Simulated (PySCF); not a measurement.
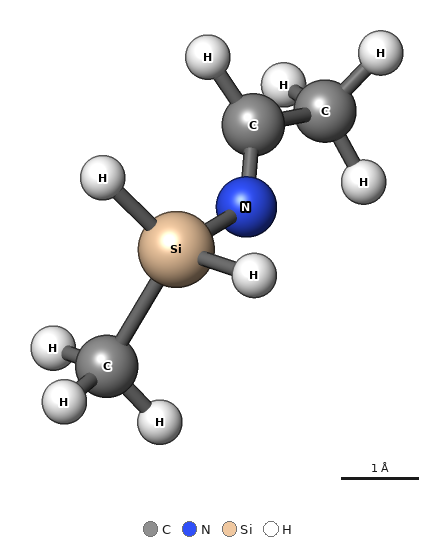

Fig. 1: The structure (ball-and-stick view, seen at an oblique angle). Bond lengths as drawn: C–C 1.49 Å, C–H 1.09 to 1.10 Å, C–N 1.25 Å, C–Si 1.90 Å, H–Si 1.46 to 1.47 Å and N–Si 1.72 Å.

# Run report: C3H9NSi, NMR shielding calculation

The run: NMR shielding calculation of C3H9NSi. Method and program: GIAO PBE0/pcseg-1 NMR shielding, non-relativistic, gas phase (PySCF 2.14.0).

The geometry comes from this level: GFN2-xTB. Figures and captions count atoms from 1; the log counts them from 0 in places.

### Input file
```
{"job": {"kind": "nmr", "xc": "PBE0", "basis": "pcseg-1", "pop": true}, "charge": 0, "multiplicity": 1}
C      2.631193     0.287657     0.040053
C      1.381921    -0.091959     0.757312
N      0.312382    -0.321726     0.152682
Si    -1.272494    -0.792790     0.621021
C     -2.421501     0.538287    -0.086818
H      3.388993    -0.478119     0.202924
H      2.440543     0.389452    -1.024149
H      3.017396     1.223959     0.439563
H      1.482306    -0.156080     1.850938
H     -1.526636    -0.945929     2.064069
H     -1.447749    -2.079874    -0.054832
H     -2.290842     0.631738    -1.160205
H     -2.236652     1.513380     0.354634
H     -3.459537     0.281530     0.100666
```

The first line tells a small driver script what to run in PySCF; the rest is the geometry in Å.

Run on 1 CPU thread, shared host.

Command:
```bash
OMP_NUM_THREADS=1 python <driver script> task.json out
```

### The program's output
```
coarse grid: 11528 points
cycle   1  E = -463.5113630461  dE =  3.222e-01  |g| = 4.864e-01  |ddm| = 3.527e+00
cycle   2  E = -463.4331244367  dE =  7.824e-02  |g| = 7.609e-01  |ddm| = 1.334e+00
cycle   3  E = -463.5669462796  dE = -1.338e-01  |g| = 1.266e-01  |ddm| = 8.881e-01
cycle   4  E = -463.5706087417  dE = -3.662e-03  |g| = 2.675e-02  |ddm| = 1.214e-01
cycle   5  E = -463.5707855987  dE = -1.769e-04  |g| = 3.638e-03  |ddm| = 2.916e-02
cycle   6  E = -463.5707890219  dE = -3.423e-06  |g| = 1.521e-03  |ddm| = 5.431e-03
final grid: 104896 points
cycle   7  E = -463.5981286453  dE = -1.989e-05  |g| = 6.732e-03  |ddm| = 1.961e-02
cycle   8  E = -463.5981245669  dE =  4.078e-06  |g| = 7.868e-03  |ddm| = 1.407e-02
cycle   9  E = -463.5981406133  dE = -1.605e-05  |g| = 7.332e-04  |ddm| = 7.938e-03
cycle  10  E = -463.5981407233  dE = -1.100e-07  |g| = 2.626e-04  |ddm| = 8.357e-04
cycle  11  E = -463.5981407383  dE = -1.498e-08  |g| = 4.090e-05  |ddm| = 2.566e-04
cycle  12  E = -463.5981407387  dE = -4.649e-10  |g| = 1.236e-05  |ddm| = 6.519e-05
```

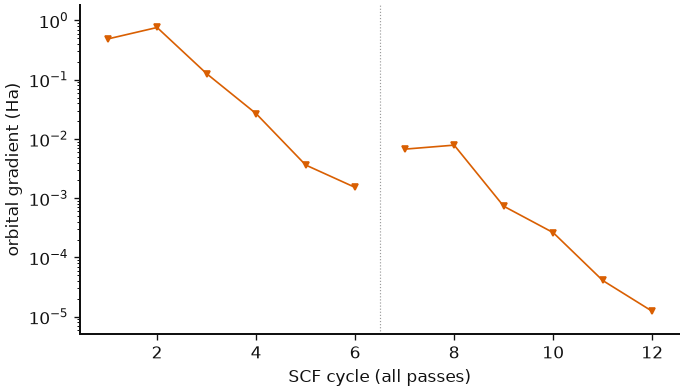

Fig. 2: Convergence of the self-consistent field: orbital gradient against the SCF cycle. The dotted line marks the change from a coarse to the final integration grid. The first 6 cycles use a coarse grid, the final grid takes over at cycle 7, and the field converges after 12 cycles in all.

```
converged SCF energy = -463.5981407387

GIAO shielding tensors (ppm)
atom      isotropic    diamagn.    paramagn.     s11        s22        s33       span
  0 C      163.114     250.868     -87.755    145.208    145.762    198.370     53.162
  1 C       20.626     254.027    -233.401    -69.004     -3.730    134.613    203.617
  2 N      -95.451     329.530    -424.980   -409.503   -127.606    250.757    660.260
  3 Si     379.224     882.510    -503.286    336.406    375.244    426.021     89.615
  4 C      198.900     251.594     -52.694    190.173    200.419    206.108     15.936
  5 H       29.591      28.065       1.525     27.364     27.723     33.685      6.321
  6 H       29.640      30.412      -0.772     26.748     28.823     33.350      6.602
  7 H       29.627      28.896       0.731     27.433     27.936     33.512      6.079
  8 H       23.079      31.022      -7.943     20.994     23.420     24.822      3.828
  9 H       26.900      30.232      -3.331     23.898     25.261     31.542      7.644
 10 H       26.858      30.578      -3.721     24.113     25.204     31.256      7.143
 11 H       31.065      31.397      -0.332     26.928     28.316     37.952     11.025
 12 H       31.564      31.305       0.259     27.421     29.094     38.177     10.756
 13 H       31.822      28.669       3.153     27.741     28.335     39.389     11.648
```

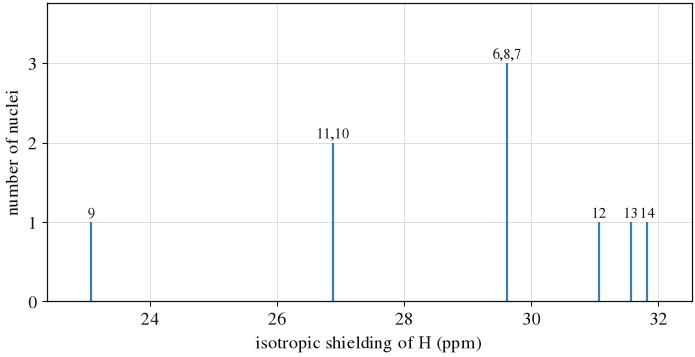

Fig. 3: Isotropic shieldings of the hydrogen nuclei in this fixed geometry, labelled by atom number; shielding grows to the right, so chemical shift grows to the left. The least shielded is H9 (23.1 ppm), the most shielded H14 (31.8 ppm).

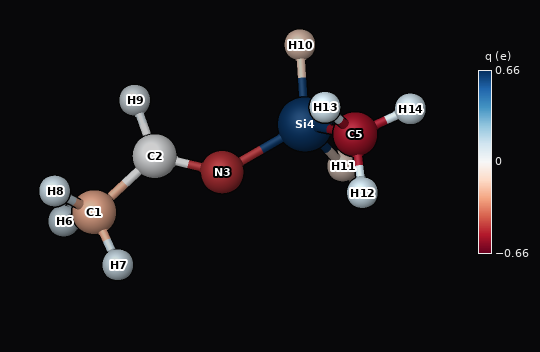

Fig. 4: Mulliken charges, as the colour of each atom (ball-and-stick view, seen at a tilt; atoms are numbered from 1 in the order of the input). By element: C −0.55 to +0.02, N −0.48, Si +0.63 and H −0.14 to +0.14 e.

### Results in brief

| quantity | value |
| --- | --- |
| outcome | converged |
| total energy | −463.598141 hartree |
| HOMO | −6.76 eV |
| LUMO | −0.34 eV |
| dipole moment | 1.47 D |
| isotropic shielding, C | 20.6 to 198.9 ppm |
| isotropic shielding, N | −95.5 ppm |
| isotropic shielding, Si | 379.2 ppm |
| isotropic shielding, H | 23.1 to 31.8 ppm |
| wall time | 15 s |
| peak memory | 0.6 GiB |

### Remarks

Settings noted for this run: PBE0/pcseg-1.

Hardware: one thread of Arm Neoverse N1. The machine was shared with other jobs.
